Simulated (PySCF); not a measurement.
# C₃H₆O₂S: excited-state calculation

System: C₃H₆O₂S (methyl vinyl sulfone).
Method: TDDFT LDA/pcSseg-0, vertical, gas phase, core orbitals frozen in the response (PySCF 2.14.0).

The geometry comes from this level: GFN2-xTB. It belongs to a series of runs on one base structure; here: LDA/pcSseg-0; 6 states.

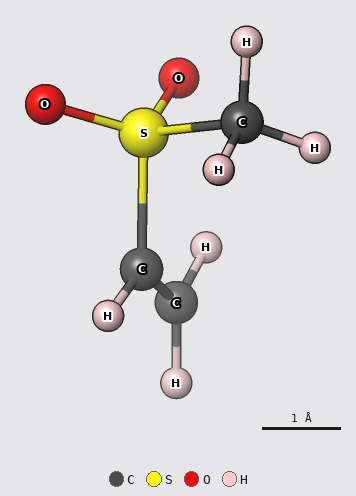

**Figure 1.** The input geometry (ball-and-stick view, seen at an oblique angle).

Key numbers:

- outcome: converged
- total energy: −661.740983 hartree
- HOMO: −6.79 eV
- LUMO: −2.32 eV
- dipole moment: 4.81 D
- mean polarisability: 51.11 a.u.
- lowest singlet excitation: 4.64 eV
- hardware: 1 CPU thread, shared host
- wall time: 14 s
- peak memory: 0.26 GiB

Notes:

Settings noted for this run: LDA/pcSseg-0; 6 states.

Input file:
```
{"job": {"kind": "uv", "xc": "LDA", "basis": "pcSseg-0", "nstates": 6, "ntriplets": 5, "tda": false}, "charge": 0, "multiplicity": 1}
C      1.978402    -0.182576     0.678390
C      1.104659     0.207099    -0.221338
S     -0.529311     0.740953     0.304525
C     -1.612358    -0.583645    -0.308886
O     -0.580109     0.744253     1.740327
O     -0.856560     1.954138    -0.393235
H      2.979530    -0.500509     0.435165
H      1.693194    -0.182754     1.718263
H      1.273574     0.276900    -1.281141
H     -1.495489    -0.647864    -1.382678
H     -1.322348    -1.504388     0.180000
H     -2.631988    -0.322295    -0.054127
```

The first line tells a small driver script what to run in PySCF; the rest is the geometry in Å.

Command:
```bash
OMP_NUM_THREADS=1 python <driver script> task.json out
```

What the program printed:
```
coarse grid: 10776 points
cycle   1  E = -661.4281014937  dE =  1.531e+00  |g| = 1.307e+00  |ddm| = 4.072e+00
cycle   2  E = -657.7492625105  dE =  3.679e+00  |g| = 4.095e+00  |ddm| = 1.035e+01
cycle   3  E = -661.6202426118  dE = -3.871e+00  |g| = 7.470e-01  |ddm| = 8.926e+00
cycle   4  E = -661.7655252370  dE = -1.453e-01  |g| = 3.167e-01  |ddm| = 1.657e+00
cycle   5  E = -661.7708630680  dE = -5.338e-03  |g| = 2.807e-01  |ddm| = 6.639e-01
cycle   6  E = -661.7866111811  dE = -1.575e-02  |g| = 4.607e-02  |ddm| = 4.096e-01
cycle   7  E = -661.7870218451  dE = -4.107e-04  |g| = 2.297e-02  |ddm| = 1.000e-01
cycle   8  E = -661.7871449089  dE = -1.231e-04  |g| = 6.377e-03  |ddm| = 3.614e-02
cycle   9  E = -661.7871517947  dE = -6.886e-06  |g| = 3.247e-03  |ddm| = 8.821e-03
cycle  10  E = -661.7871545135  dE = -2.719e-06  |g| = 4.150e-04  |ddm| = 4.689e-03
final grid: 100024 points
cycle  11  E = -661.7409787342  dE = -2.249e-05  |g| = 4.018e-03  |ddm| = 2.213e-02
cycle  12  E = -661.7409753946  dE =  3.340e-06  |g| = 5.387e-03  |ddm| = 1.008e-02
cycle  13  E = -661.7409819059  dE = -6.511e-06  |g| = 1.681e-03  |ddm| = 7.103e-03
cycle  14  E = -661.7409824897  dE = -5.837e-07  |g| = 3.044e-04  |ddm| = 2.801e-03
cycle  15  E = -661.7409825055  dE = -1.581e-08  |g| = 1.395e-04  |ddm| = 5.925e-04
cycle  16  E = -661.7409825079  dE = -2.425e-09  |g| = 8.926e-05  |ddm| = 2.977e-04
cycle  17  E = -661.7409825097  dE = -1.751e-09  |g| = 1.148e-05  |ddm| = 1.321e-04
cycle  18  E = -661.7409825097  dE = -2.842e-11  |g| = 3.893e-06  |ddm| = 2.239e-05
```

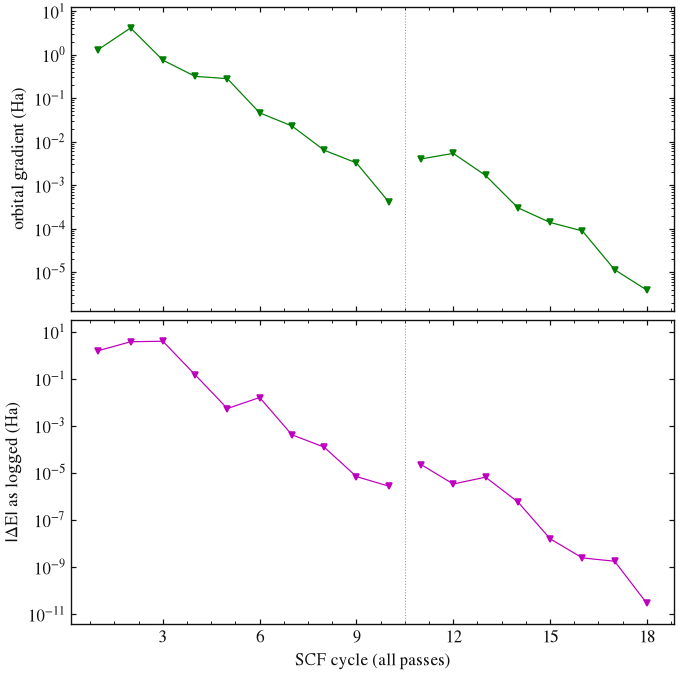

**Figure 2.** Convergence of the self-consistent field: orbital gradient and size of the energy change against the SCF cycle. The dotted line marks the change from a coarse to the final integration grid. The first 10 cycles use a coarse grid, the final grid takes over at cycle 11, and the field converges after 18 cycles in all.

```
converged SCF energy = -661.7409825097

Static polarisability (au): isotropic 51.107, principal 41.274 45.930 66.118

Singlet excitations
state   eV       nm        f      main configurations
  1   4.6435    267.0   0.00355   H->L 0.97
  2   4.7509    261.0   0.00105   H-1->L 0.99
  3   4.9800    249.0   0.00588   H-2->L 0.98
  4   5.4259    228.5   0.00307   H-3->L 0.98
  5   7.1868    172.5   0.00277   H-1->L+1 0.86, H->L+1 0.12
  6   7.3098    169.6   0.02262   H-2->L+1 0.49, H->L+1 0.38, H-1->L+1 0.10

Triplet excitations (Tamm-Dancoff, eV): 4.3392 4.6264 4.8682 5.1955 5.3151
```

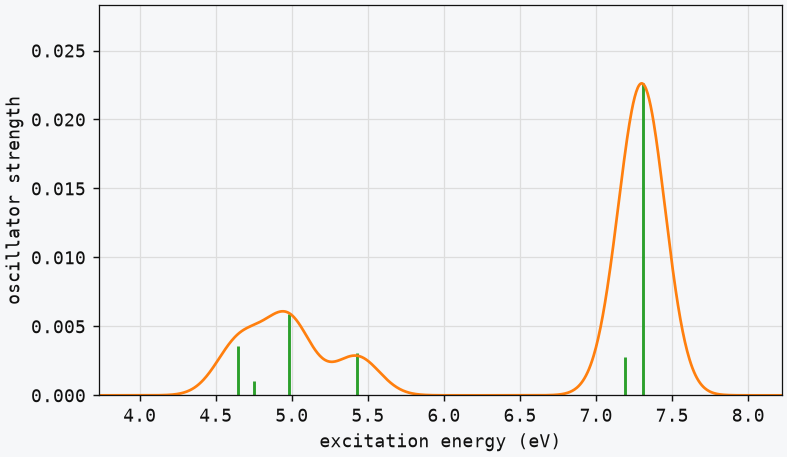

**Figure 3.** Computed excitations as sticks (degenerate states added up, dark ones marked on the axis), with a Gaussian envelope of 0.35 eV full width at half maximum, scaled to the tallest. Of the 6 states the lowest lies at 4.64 eV (f = 0.004); the strongest line is at 7.31 eV, or 170 nm (f = 0.023).

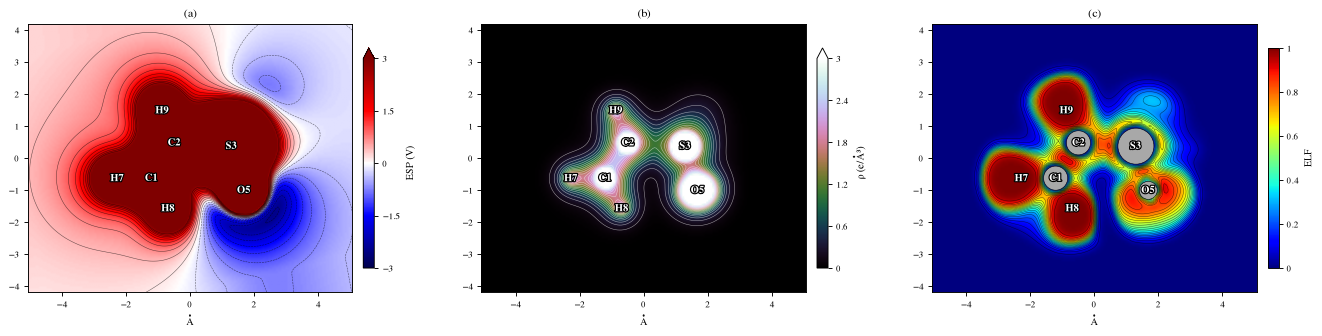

**Figure 4.** (a) electrostatic potential; (b) total electron density; (c) electron localisation function on the plane of atoms H7, C1 and H8. Grey discs, where drawn, cover atomic cores. The plane passes through C, S, O and H nuclei. C–H (1.08 Å): ρ at the midpoint is about 1.9 e/Å³; the ELF climbs to about 1 towards the hydrogen, as it does in any bond to H; a covalent bond by its length.

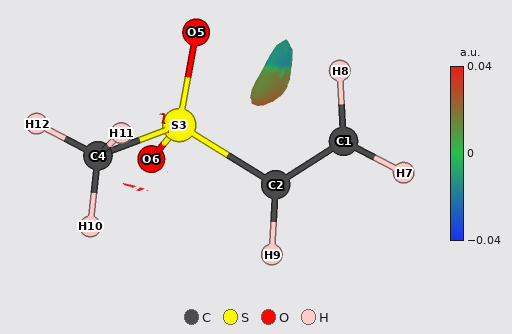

**Figure 5.** Non-covalent interaction (NCI) plot: the surface where the reduced density gradient is 0.6, for densities under 0.05 a.u., coloured by sign(λ₂)ρ; seen at a tilt. Between C1 and H8 on one side and S3 and O5 on the other: a weak, van der Waals-like contact (green).

Hardware used: one thread of Arm Neoverse N1. The machine was shared with other jobs.
